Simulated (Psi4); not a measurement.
**C$_{4}$H$_{4}$: polarizability calculation**

The run: polarizability calculation of C$_{4}$H$_{4}$, SMILES C#CC=C. Method and program: CAM-B3LYP/def2-TZVP, RKS (Psi4 1.11).

The geometry comes from this level: PBE0-D4/def2-TZVP.

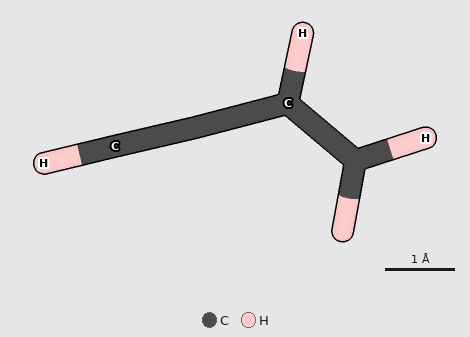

The structure as given in the input (stick view, seen at a tilt). Bond lengths as drawn: C–C 1.20 to 1.42 Å and C–H 1.06 to 1.09 Å.

The input (calc.dat)
```
memory 1.6 GB

molecule m {
  C     -1.091410     1.580200    -0.894340
  C     -0.344360     0.836000    -0.315100
  C      0.557310    -0.009980     0.378930
  C      0.447630    -1.336260     0.433930
  H     -1.757270     2.231190    -1.409380
  H      1.379720     0.485740     0.888310
  H      1.169620    -1.929270     0.981270
  H     -0.361240    -1.857610    -0.063610
  symmetry c1
}

set basis def2-TZVP
set puream true
set scf_type pk
set dft_radial_points 15
set dft_spherical_points 26

e_tot, wfn = properties("cam-b3lyp", properties=['dipole_polarizabilities'], return_wfn=True)
print_variables()
```

Hardware: 1 thread of Intel Xeon @ 2.70GHz, 189 GiB of memory available, shared host.

Command:
```bash
psi4 -n 1 calc.dat calc.out
```

The program's output
```
Psi4 1.11 release

   => Loading Basis Set <=

    Name: DEF2-TZVP
    Role: ORBITAL
    Keyword: BASIS

         ---------------------------------------------------------
                                   SCF
                              RKS Reference
                        1 Threads,   1525 MiB Core
         ---------------------------------------------------------

  ==> Geometry <==

    Molecular point group: c1
    Full point group: C1

    Geometry (in Angstrom), charge = 0, multiplicity = 1:

       Center              X                  Y                   Z               Mass
    ------------   -----------------  -----------------  -----------------  -----------------
         C           -1.000392502270     1.354159182691    -0.810558378944    12.000000000000
         C           -0.253342502270     0.609959182691    -0.231318378944    12.000000000000
         C            0.648327497730    -0.236020817309     0.462711621056    12.000000000000
         C            0.538647497730    -1.562300817309     0.517711621056    12.000000000000
         H           -1.666252502270     2.005149182691    -1.325598378944     1.007825032230
         H            1.470737497730     0.259699182691     0.972091621056     1.007825032230
         H            1.260637497730    -2.155310817309     1.065051621056     1.007825032230
         H           -0.270222502270    -2.083650817309     0.020171621056     1.007825032230

  Running in c1 symmetry.

  Rotational constants: A =      1.71864  B =      0.15913  C =      0.14565 [cm^-1]
  Rotational constants: A =  51523.66758  B =   4770.72689  C =   4366.42669 [MHz]
  Nuclear repulsion =   90.450175795155275

  Charge       = 0
  Multiplicity = 1
  Electrons    = 28
  Nalpha       = 14
  Nbeta        = 14

  ==> Algorithm <==

  SCF Algorithm Type is PK.
  DIIS enabled.
  MOM disabled.
  Fractional occupation disabled.
  Guess Type is SAD.
  Energy threshold   = 1.00e-06
  Density threshold  = 1.00e-06
  Integral threshold = 1.00e-12

  ==> Primary Basis <==

  Basis Set: DEF2-TZVP
    Blend: DEF2-TZVP
    Number of shells: 60
    Number of basis functions: 148
    Number of Cartesian functions: 168
    Spherical Harmonics?: true
    Max angular momentum: 3

  ==> DFT Potential <==

   => LibXC <=

    Version 7.1.2

   => Composite Functional: CAM-B3LYP <=

    CAM-B3LYP Hyb-GGA Exchange-Correlation Functional

    Deriv               =              1
    GGA                 =           TRUE
    Meta                =          FALSE

    Exchange Hybrid     =           TRUE
    MP2 Hybrid          =          FALSE

   => Exchange Functionals <=

    0.3500         Becke 88 [omega = 0.3300]
    0.4600   Short-range recipe for B88 functional - erf [omega = 0.3300]

   => Exact (HF) Exchange <=

    0.4600            HF,LR [omega = 0.3300]
    0.1900               HF

   => Correlation Functionals <=

    0.1900   Vosko, Wilk & Nusair (VWN5)
    0.8100   Lee, Yang & Parr

   => LibXC Density Thresholds  <==

    XC_HYB_GGA_XC_CAM_B3LYP:  1.00E-14

   => Molecular Quadrature <=

    Radial Scheme          =       TREUTLER
    Pruning Scheme         =           NONE
    Nuclear Scheme         =       TREUTLER

    Blocking Scheme        =         OCTREE
    BS radius alpha        =              1
    Pruning alpha          =              1
    Radial Points          =             15
    Spherical Points       =             26
    Total Points           =           3066
    Total Blocks           =             41
    Max Points             =            160
    Max Functions          =            146
    Weights Tolerance      =       1.00E-15

  ==> Integral Setup <==

  Using integral reordering PK algorithm.
  Sizing the integral batches needed.
  Building batch lookup table.
   Calculation information:
      Number of atoms:                   8
      Number of AO shells:              60
      Number of primitives:            104
      Number of atomic orbitals:       168
      Number of basis functions:       148

      Integral cutoff                 1.00e-12
      Number of threads:                 1

	Batch   1 pq = [       0,   11026] index = [             0,60791851] size =     60791851
  Task number: 2
  Buffer size: 33390138
  Buffer per thread: 2
  We computed 1547117 shell quartets total.
  Whereas there are 1675365 unique shell quartets.

  Computing range-separated integrals for PK
  wK Task number: 1
  wK Buffer size: 66780277
  wK Buffer per thread: 1
  We computed 1511684 wK shell quartets total.
  Whereas there are 1675365 wK unique shell quartets.

  ==> DiskJK: Disk-Based J/K Matrices <==

    J tasked:                  Yes
    K tasked:                  Yes
    wK tasked:                 Yes
    Omega:               3.300E-01
    Memory [MiB]:             1132
    Schwarz Cutoff:          1E-12

  Cached 100.0% of DFT collocation blocks in 0.012 [GiB].

  Minimum eigenvalue in the overlap matrix is 2.1336711658E-05.
  Reciprocal condition number of the overlap matrix is 2.7993028753E-06.
    Using symmetric orthogonalization.

  ==> Pre-Iterations <==

  SCF Guess: Superposition of Atomic Densities via on-the-fly atomic UHF (no occupation information).

   -------------------------
    Irrep   Nso     Nmo
   -------------------------
     A        148     148
   -------------------------
    Total     148     148
   -------------------------

  ==> Iterations <==

                        Total Energy        Delta E     RMS |[F,P]|

   @RKS iter SAD:  -153.74431141828961   -1.53744e+02   0.00000e+00
   @RKS iter   1:  -154.46113726001698   -7.16826e-01   4.68956e-03 DIIS/ADIIS
   @RKS iter   2:  -154.55838869199346   -9.72514e-02   3.55227e-03 DIIS/ADIIS
   @RKS iter   3:  -154.69689406297800   -1.38505e-01   7.75720e-04 DIIS/ADIIS
   @RKS iter   4:  -154.70272430819111   -5.83025e-03   2.41055e-04 DIIS/ADIIS
   @RKS iter   5:  -154.70331603730008   -5.91729e-04   2.05328e-05 DIIS
   @RKS iter   6:  -154.70332040791865   -4.37062e-06   9.37528e-06 DIIS
   @RKS iter   7:  -154.70332135719758   -9.49279e-07   3.71220e-06 DIIS
   @RKS iter   8:  -154.70332151859969   -1.61402e-07   5.15029e-07 DIIS
  Energy and wave function converged.

  ==> Post-Iterations <==

   Electrons on quadrature grid:
      Ntotal   =   28.0168257679 ; deviation = 1.683e-02

    Orbital Energies [Eh]
    ---------------------

    Doubly Occupied:

       1A    -10.276966     2A    -10.259441     3A    -10.254620
       4A    -10.245218     5A     -0.895091     6A     -0.818874
       7A     -0.701264     8A     -0.606239     9A     -0.569135
      10A     -0.524136    11A     -0.453369    12A     -0.412812
      13A     -0.346679    14A     -0.310257

    Virtual:

      15A      0.006055    16A      0.073246    17A      0.111026
      18A      0.119334    19A      0.124582    20A      0.146375
      21A      0.147232    22A      0.184953    23A      0.208171
      24A      0.225917    25A      0.245756    26A      0.272870
      27A      0.294000    28A      0.307134    29A      0.320944
      30A      0.350398    31A      0.366036    32A      0.415969
      33A      0.418654    34A      0.426513    35A      0.456902
      36A      0.479478    37A      0.505751    38A      0.522458
      39A      0.552226    40A      0.607707    41A      0.613895
      42A      0.635237    43A      0.659097    44A      0.680795
      45A      0.695327    46A      0.747600    47A      0.776831
      48A      0.856602    49A      0.879009    50A      0.928579
      51A      0.989205    52A      1.007964    53A      1.010968
      54A      1.036351    55A      1.076111    56A      1.082005
      57A      1.102346    58A      1.218855    59A      1.240803
      60A      1.261024    61A      1.349505    62A      1.360625
      63A      1.432533    64A      1.487017    65A      1.501815
      66A      1.525406    67A      1.556815    68A      1.593813
      69A      1.634762    70A      1.648039    71A      1.685807
      72A      1.701591    73A      1.730576    74A      1.740934
      75A      1.801608    76A      1.831630    77A      1.873032
      78A      1.901638    79A      1.975521    80A      1.997961
      81A      2.185546    82A      2.236208    83A      2.287934
      84A      2.329279    85A      2.391766    86A      2.395838
      87A      2.418851    88A      2.541113    89A      2.543410
      90A      2.597121    91A      2.612559    92A      2.631406
      93A      2.637724    94A      2.698689    95A      2.711636
      96A      2.726954    97A      2.760827    98A      2.846576
      99A      2.853370   100A      2.877565   101A      2.921143
     102A      2.926349   103A      2.941049   104A      2.966265
     105A      3.005750   106A      3.022911   107A      3.053415
     108A      3.066945   109A      3.096536   110A      3.100268
     111A      3.125355   112A      3.136548   113A      3.177505
     114A      3.195158   115A      3.223989   116A      3.249644
     117A      3.310020   118A      3.321165   119A      3.343694
     120A      3.378736   121A      3.412116   122A      3.454366
     123A      3.464410   124A      3.599683   125A      3.631921
     126A      3.709668   127A      3.756132   128A      3.910596
     129A      4.002790   130A      4.079431   131A      4.147637
     132A      4.240940   133A      4.338684   134A      4.435957
     135A      4.479353   136A      4.554968   137A      4.685072
     138A      4.817457   139A      4.874804   140A      4.977108
     141A      5.009207   142A      5.113648   143A      5.369846
     144A      5.627768   145A     22.218149   146A     22.586891
     147A     22.842170   148A     23.470877

    Final Occupation by Irrep:
              A
    DOCC [    14 ]
    NA   [    14 ]
    NB   [    14 ]

  @RKS Final Energy:  -154.70332151859969

   => Energetics <=

    Nuclear Repulsion Energy =             90.4501757951552747
    One-Electron Energy =                -385.5868488947890000
    Two-Electron Energy =                 157.0980578438147006
    DFT Exchange-Correlation Energy =     -16.6647062627806442
    Empirical Dispersion Energy =           0.0000000000000000
    VV10 Nonlocal Energy =                  0.0000000000000000
    Total Energy =                       -154.7033215185996937

Computation Completed

Properties will be evaluated at   0.000000,   0.000000,   0.000000 [a0]

Properties computed using the CAM-B3LYP density matrix

 Multipole Moments:

 ------------------------------------------------------------------------------------
     Multipole            Electronic (a.u.)      Nuclear  (a.u.)        Total (a.u.)
 ------------------------------------------------------------------------------------

 L = 1.  Multiply by 2.5417464519 to convert [e a0] to [Debye]
 Dipole X            :         -0.6529374            0.7451945            0.0922570
 Dipole Y            :          1.7121642           -1.8506709           -0.1385067
 Dipole Z            :         -0.6098572            0.6859619            0.0761046
 Magnitude           :                                                    0.1829956

 ------------------------------------------------------------------------------------

         ---------------------------------------------------------
                       CPSCF Linear Response Solver
         ---------------------------------------------------------

   ==> Requested Responses <==

    Dipole polarizabilities

   ==> Coupled-Perturbed RKS Solver <==

    Maxiter             =         100
    Convergence         =   1.000E-06
    Number of equations =           3
   -----------------------------------------------------
     Iter   Residual RMS      Max RMS  Remain  Time [s]
   -----------------------------------------------------
    Guess      2.506e+00    2.574e+00       3         4
        1      1.209e+00    1.331e+00       3         8
        2      3.750e-01    3.883e-01       3        12
        3      1.191e-01    1.726e-01       3        16
        4      4.119e-02    4.955e-02       3        21
        5      9.894e-03    1.307e-02       3        25
        6      3.823e-03    4.907e-03       3        29
        7      1.265e-03    1.551e-03       3        33
        8      4.498e-04    5.409e-04       3        38
        9      1.389e-04    1.650e-04       3        42
       10      3.375e-05    4.265e-05       3        46
       11      7.325e-06    8.423e-06       3        50
       12      1.413e-06    1.530e-06       3        55
       13      3.105e-07    3.256e-07       0        59
   -----------------------------------------------------

    Solver has converged.

   ==> Response Properties <==

    => Dipole polarizabilities <=

              X          Y          Z
    ----- ---------- ---------- ----------
      X     41.59742  -13.32964   11.04323
      Y    -13.32964   62.59681  -12.49018
      Z     11.04323  -12.49017   35.93835

	total time  =         87 seconds =       1.45 minutes

  Variable Map:
  ----------------------------------------------------------------------------
  "CURRENT ENERGY"              =>    -154.703321518600
  "CURRENT REFERENCE ENERGY"    =>    -154.703321518600
  "DD SOLVATION ENERGY"         =>       0.000000000000
  "DFT FUNCTIONAL TOTAL ENERGY" =>    -154.703321518600
  "DFT TOTAL ENERGY"            =>    -154.703321518600
  "DFT VV10 ENERGY"             =>       0.000000000000
  "DFT XC ENERGY"               =>     -16.664706262781
  "DIPOLE POLARIZABILITY XX"    =>      41.597421310307
  "DIPOLE POLARIZABILITY XY"    =>     -13.329641704640
  "DIPOLE POLARIZABILITY XZ"    =>      11.043230430988
  "DIPOLE POLARIZABILITY YX"    =>     -13.329642116413
  "DIPOLE POLARIZABILITY YY"    =>      62.596811964502
  "DIPOLE POLARIZABILITY YZ"    =>     -12.490176872911
  "DIPOLE POLARIZABILITY ZX"    =>      11.043230729284
  "DIPOLE POLARIZABILITY ZY"    =>     -12.490173901015
  "DIPOLE POLARIZABILITY ZZ"    =>      35.938345041322
  "GRID ELECTRONS ALPHA"        =>      14.008412883966
  "GRID ELECTRONS BETA"         =>      14.008412883966
  "GRID ELECTRONS TOTAL"        =>      28.016825767933
  "NUCLEAR REPULSION ENERGY"    =>      90.450175795155
  "ONE-ELECTRON ENERGY"         =>    -385.586848894789
  "PCM POLARIZATION ENERGY"     =>       0.000000000000
  "PE ENERGY"                   =>       0.000000000000
  "SCF ITERATION ENERGY"        =>    -154.703321518600
  "SCF ITERATIONS"              =>       8.000000000000
  "SCF TOTAL ENERGY"            =>    -154.703321518600
  "TWO-ELECTRON ENERGY"         =>     157.098057843815
  "XC GRID RADIAL POINTS"       =>      15.000000000000
  "XC GRID SPHERICAL POINTS"    =>      26.000000000000
  "XC GRID TOTAL POINTS"        =>    3066.000000000000

  Array Variable Map:
  ----------------------------------------------------------------------------
  "CAM-B3LYP DIPOLE"            =>       0.092257048531 ... 0.076104646761 1 by 3
  "SCF DIPOLE"                  =>       0.092257048531 ... 0.076104646761 1 by 3
  "SCF TOTAL ENERGIES"          =>    -153.744311418290 ... -154.703321518600 1 by 9

    Psi4 run time: 0:01:27.75
```

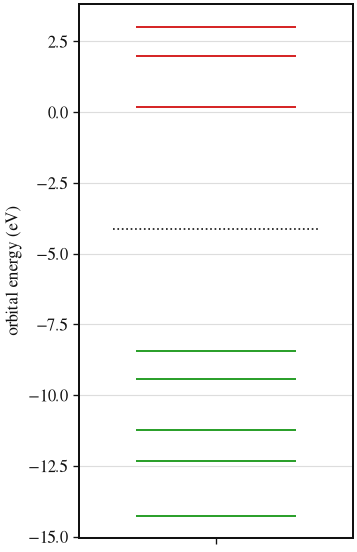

Orbital energies near the frontier; the dotted line parts filled from empty levels, and levels within 0.02 eV of each other stand side by side. Highest filled −8.44 eV, lowest empty 0.16 eV, 8.60 eV apart.

Summary

```tsv
quantity	value
outcome	converged
total energy	−154.703322 hartree
basis functions	148
HOMO	−8.44 eV
LUMO	0.16 eV
dipole moment	0.47 D
wall time	90 s
peak memory	1.2 GiB
```

Remarks

These settings are looser than, or depart from, a standard set-up, so the numbers are not reference values for this system.
